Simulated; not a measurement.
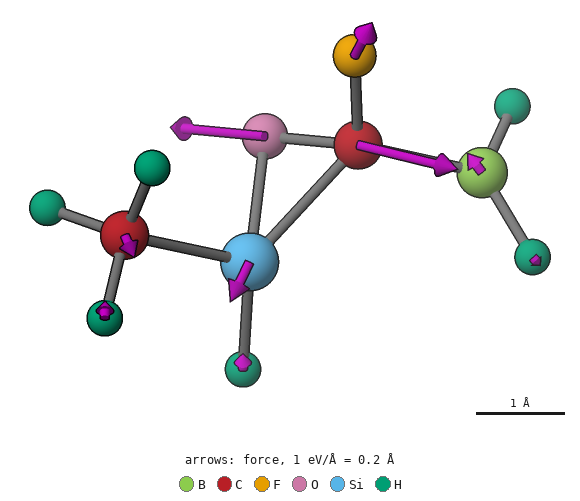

Starting geometry of C2H6BFOSi with the computed forces as purple arrows. The picture is a ball-and-stick view, seen at a tilt.

The run prepares the start of a later molecular dynamics calculation, from a guessed geometry.

Level of theory: UKS r2SCAN-D4/STO-3G.

The input:
```yaml
crystal:
  periodic: [false, false, false]
  atoms:
    - { symbol: B, position_ang: [-0.4027, -2.4046, -0.3674] }
    - { symbol: C, position_ang: [0.0975, -0.8956, -0.6158] }
    - { symbol: F, position_ang: [1.2398, -0.7194, -1.3409] }
    - { symbol: O, position_ang: [-0.8007, -0.0189, -1.0315] }
    - { symbol: Si, position_ang: [-0.3441, 0.4077, 0.5811] }
    - { symbol: C, position_ang: [0.6132, 2.0278, 0.4763] }
    - { symbol: H, position_ang: [-0.3177, -2.8678, 0.6848] }
    - { symbol: H, position_ang: [-0.8983, -2.9415, -1.2807] }
    - { symbol: H, position_ang: [-1.5304, 0.3607, 1.5036] }
    - { symbol: H, position_ang: [1.5762, 1.8324, -0.0234] }
    - { symbol: H, position_ang: [0.0081, 2.7585, -0.0665] }
    - { symbol: H, position_ang: [0.8361, 2.4055, 1.5144] }
magnetization:
  spin_polarized: true
basis:
  gaussian: { orbitals: STO-3G }
hamiltonian:
  xc: r2scan
  dispersion: d4
relax:
  f_tol: 0.02
  max_steps: 40
output:
  orbitals: {}
```

Launched with:
```bash
dft run input.yaml --threads 1 --pin off --max-ram 2048MiB --backend cpu --events-out ev --progress --plain --runs-dir out
```

**What follows when this structure is relaxed?**

It isn't relaxed: the largest force vector, on O4, is 7.88 eV/Å. The final displacements have little in common with the starting forces (cosine between the two patterns 0.13). The largest move after the best rigid fit is that of H7, 1.22 Å. Largest moves by element: H 1.22 Å, C 0.77 Å, F 0.77 Å, B 0.52 Å, O 0.46 Å, Si 0.28 Å. Among the contacts that change: B1–O4 2.508 → 1.582 Å, B1–Si5 2.969 → 2.584 Å, C2–O4 1.322 → 1.707 Å, Si5–H9 1.504 → 1.451 Å. Among the angles between lasting bonds that change: B1–C2–O4 117.3° → 57.2°, B1–C2–Si5 119.6° → 96.6°, C2–Si5–O4 43.6° → 55.9°. Among other motions, torsion angles change about Si5–C6 by about 25°. Over 22 geometry steps the energy falls by 2.614 eV. The largest force component goes from 6.2 to 0.011 eV/Å.

Limits of the set-up: STO-3G is a minimal basis, so the numbers are rough.

Run time: the r2SCAN-D4/STO-3G relaxation behind this (12 atoms in its input) took 4.1 min (wall time) on one thread of AMD EPYC 7R43 (Zen 3). The host was shared with other jobs. The program was a development build.
